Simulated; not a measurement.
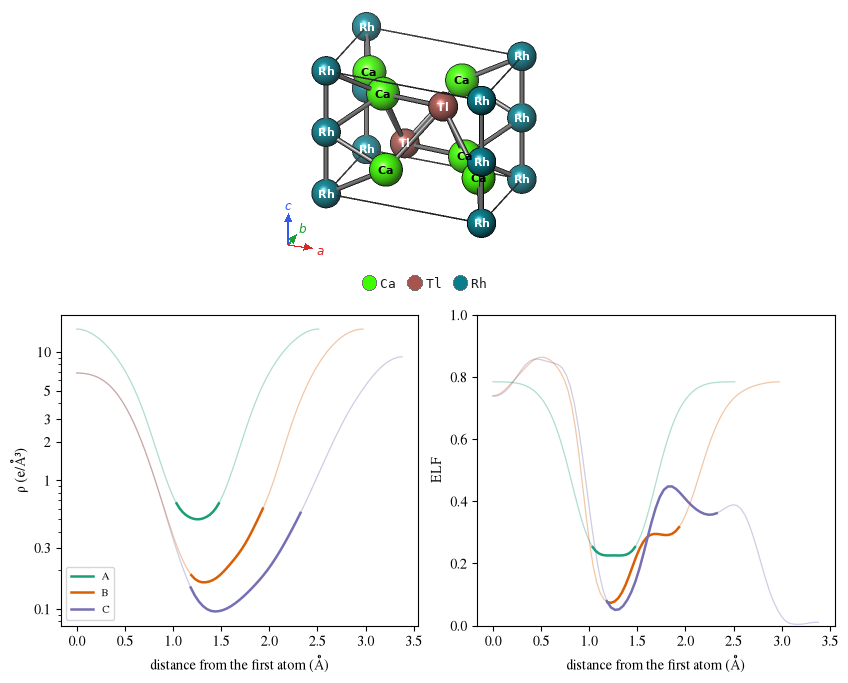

Figure 1: Ca₃TlRh. Valence pseudo-density and electron localisation function along straight lines between neighbouring atoms. Thin, pale parts lie inside the atomic spheres. The structure is drawn too.

Space group P6₃/m; a cell that goes back to a database of computed crystals (as listed there, or changed since), not necessarily the ambient phase; a generated structure, not necessarily the stable one; computed without spin polarisation.

The calculation used DFT r2SCAN, scalar-relativistic, plane waves, PAW.

The density is the valence pseudo-density of a PAW calculation; it isn't the true density close to the nuclei.

Which curve belongs to which contact (Ca–Rh, Ca–Tl and Rh–Rh)? The first atom named is at distance zero.

Curve A: Rh–Rh (2.51 Å): ρ at the midpoint is about 0.5 e/Å³; the ELF is about 0.25 at the midpoint: no shared electron pair shows on this line. Curve B: Ca–Rh (2.97 Å): the density is about 0.18 e/Å³ at the midpoint, with its minimum of 0.16 e/Å³ about 1.3 Å from Ca; the ELF is about 0.20 at the midpoint; no localised pair shows between them. Curve C: Ca–Tl (3.38 Å): ρ is about 0.12 e/Å³ halfway, with its minimum of 0.1 e/Å³ about 1.4 Å from Ca; the ELF is about 0.40 at the midpoint and 0.05 at its lowest between the atoms (no shared electron pair shows on this line).

Cost: the r2SCAN single point behind this (10 atoms in its input) needed 7.1 min of wall time on one thread of Intel Xeon at 2.7 GHz, with a peak memory of 1.9 GiB. The command was `dft run input.yaml --threads 1 --pin off --max-ram 2560MiB --backend cpu --events-out ev --progress --plain --runs-dir out`. The host was shared, and the program was a development build.
